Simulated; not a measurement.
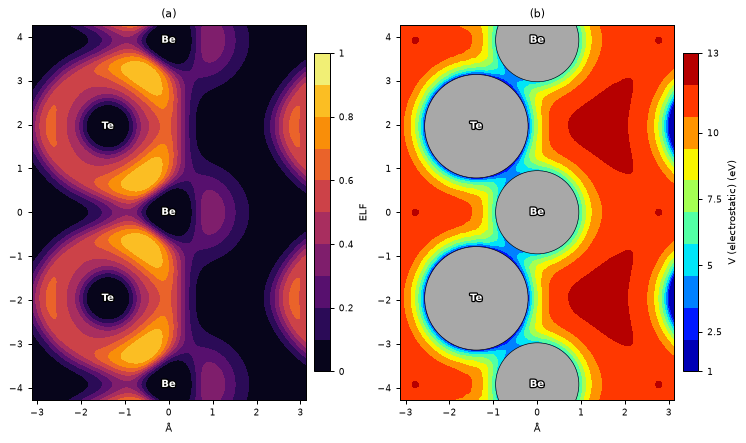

Figure. BeTe. (a) electron localisation function; (b) electrostatic potential energy of an electron on the (011) plane of the conventional cell. Grey discs cover the atomic cores in the potential map.

Space group F-43m; a generated structure, not necessarily the stable one; changed on purpose from its base cell (volume × 0.94); computed pressure about 4 GPa in this cell.

Level of theory: DFT PBE, scalar-relativistic, plane waves, PAW.

Core electrons are frozen (PAW), and the valence fields are smoothed inside the atomic spheres.

Question: What does the map show?

Answer:
- The plane passes through Be and Te nuclei.
- Be–Te (2.40 Å): the ELF peaks at about 0.90 between the atoms (a covalent bond).
- Outside the cores the potential energy rises away from the atoms and is highest about 2.4 Å from the nearest atoms; its zero is arbitrary.

Question: Does the calculation make it a metal, or give it a gap?

Answer: It is gapped, with a Kohn–Sham gap of 1.9 eV on the k-point mesh, an upper bound to the gap of this method.

Run time: a run of the PBE single point behind this (2 atoms in its input) took 1.2 s on one thread of Intel Xeon 6975P-C (Granite Rapids), with a peak memory of 0.33 GiB. The host was shared with other jobs. The program was a development build.
